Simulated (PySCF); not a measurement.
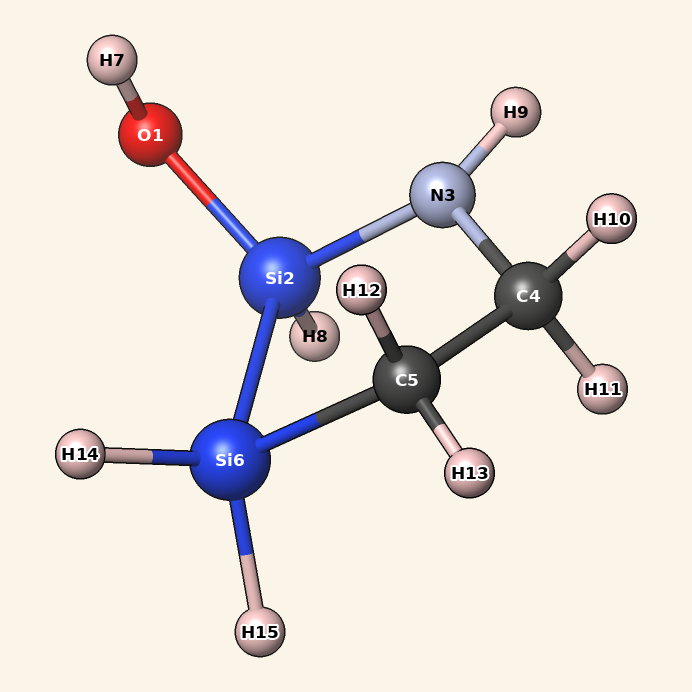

The geometry was computed by an optimisation with GFN2-xTB. No frequency run is at hand to confirm it as a minimum. Properties computed with B3LYP/pcJ-1 indirect spin-spin coupling, non-relativistic, gas phase (PySCF 2.14.0). Isotopes: 13C, 1H, 15N, 17O, 29Si.

Give the spin–spin coupling constants of these pairs, with the number of bonds between them: Si2/H14, N3/H10, N3/H8, Si2/H11, N3/H13, Si6/H10.

```json
{"pair": "Si2, H14", "bonds apart": "2", "J (Hz)": "−10.3"}
{"pair": "N3, H10", "bonds apart": "2", "J (Hz)": "−1.7"}
{"pair": "N3, H8", "bonds apart": "2", "J (Hz)": "−2.8"}
{"pair": "Si2, H11", "bonds apart": "3", "J (Hz)": "−0.8"}
{"pair": "N3, H13", "bonds apart": "3", "J (Hz)": "−7.0"}
{"pair": "Si6, H10", "bonds apart": "3", "J (Hz)": "−13.3"}
```

The geometry is semi-empirical. Around Si such bond lengths and angles can be off by a tenth of an ångström or more and by several degrees, and values that hang on the shape move with them.

Run time: the B3LYP/pcJ-1 indirect spin-spin coupling run behind this (15 atoms in its input) needed 1.8 min of wall time on one thread (processor not recorded).
